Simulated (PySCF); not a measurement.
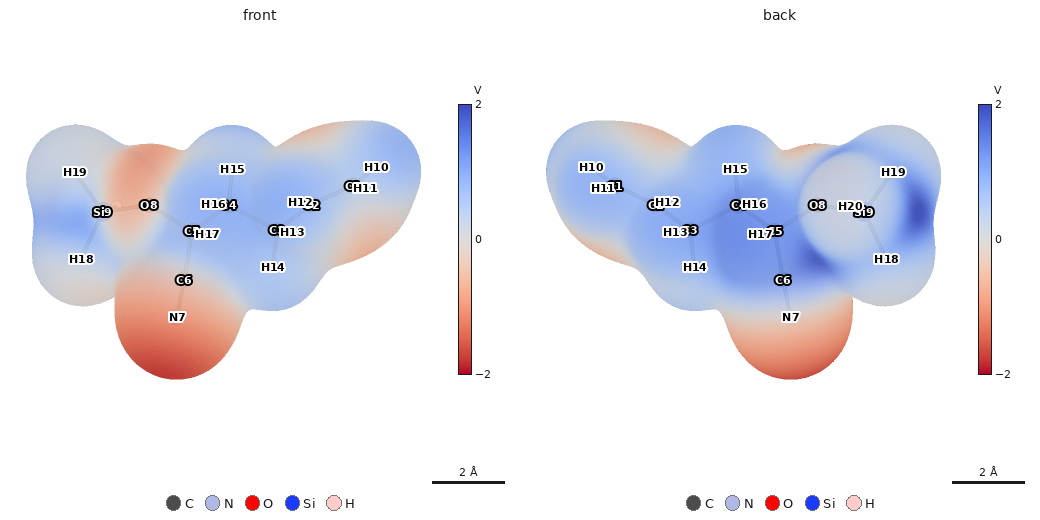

The picture shows: C6H11NOSi. The molecular electrostatic potential painted on the density surface at 0.002 e/bohr³, seen from the front and from behind; the colour scale runs from red (negative) to blue (positive).

Geometry: GFN2-xTB.

Theory: PBE0/pcSseg-1, SCF density, gas phase, non-relativistic in PySCF 2.14.0.

```xyz
20

C    -3.3751   -1.5082    0.7726
C    -2.6926   -0.6803    0.0054
C    -1.2515   -0.8558   -0.3574
C    -0.4210    0.3348    0.1272
C     1.0628    0.1957   -0.2459
C     1.2065    0.1463   -1.6916
N     1.3247    0.1342   -2.8282
O     1.7734    1.2770    0.2843
Si    3.3793    1.5143    0.3830
H    -4.4124   -1.3434    1.0084
H    -2.9251   -2.3930    1.1934
H    -3.1651    0.2026   -0.4049
H    -0.8677   -1.7787    0.0831
H    -1.1603   -0.9341   -1.4453
H    -0.4855    0.4210    1.2139
H    -0.8001    1.2623   -0.3075
H     1.4601   -0.7520    0.1560
H     4.0025    1.5392   -0.9396
H     3.3493    2.7943    1.0669
H     3.9928    0.4345    1.1638
```

### Which sites attract a positive test charge, and which a negative one?

A positive charge is drawn to the negative regions and a negative charge to the positive ones. The most negative region (about −1.7 V) lies over N7, the most positive (about +1.9 V) over Si9. N7 is a likely acceptor of a hydrogen bond.

### How polar is the molecule by this calculation?

Its dipole moment is 3.04 D.

The PBE0/pcSseg-1 NMR shielding run behind this (20 atoms in its input) took 82 s of wall time on one thread of Intel Xeon at 2.7 GHz, with a peak memory of 1 GiB. The host was shared with other jobs, which can slow a run.
